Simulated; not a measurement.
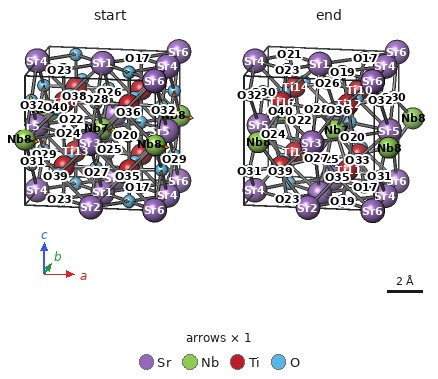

The structure of a defect cell of composition Sr6Nb2Ti8O24 before (left) and after (right) a relaxation, at one scale. The orange arrows give the displacements, at their true length.

A ball-and-stick model of the cell of the calculation (origin shifted), seen slightly off an axis.

These are results of DFT, PBEsol, PAW, plane waves, not measurements. (plane-wave cutoff 420 eV; k-point mesh 1 × 1 × 1; mesh shifted by (0.25, 0.25, 0.25); collinear spin; atoms relaxed in a fixed cell; force threshold 0.03 eV/Å; at most 80 steps)

Describe what moved and what it gained.

Over 23 geometry steps the energy falls by 6.254 eV per cell of the calculation. The largest force component goes from 1.1 to 0.013 eV/Å. The atom that moves furthest is a Nb atom (0.98 Å along [3 −1 0]). By element the largest moves are Nb 0.98 Å, O 0.62 Å, Sr 0.20 Å, Ti 0.12 Å. The lattice vectors keep their values. Some distances before and after: Nb–O 2.729 → 3.856 Å, Nb–O 2.757 → 3.857 Å, Nb–O 2.720 → 3.735 Å, Nb–O 2.735 → 3.745 Å. New near contacts form: Nb–Ti (3.35 → 2.77 Å), Nb–Ti (3.37 → 2.78 Å), Nb–Ti (3.40 → 2.77 Å), Nb–Ti (3.43 → 2.78 Å). Near contacts open: Nb–O (2.72 → 3.74 Å), Nb–O (2.73 → 3.86 Å), Nb–O (2.74 → 3.75 Å), Nb–O (2.76 → 3.86 Å). Bond angles that change, for instance: Sr–O–Nb 89.3° → 137.4°, Sr–O–Nb 90.1° → 137.5°, Nb–O–Ti 90.7° → 135.5°. Cost: 3.7 min on 7 threads of Arm Neoverse-V2, peak memory 1.5 GiB.

Limits of the set-up: the periodic images lie only 7.8 Å apart, so the values are limited by the cell's size.
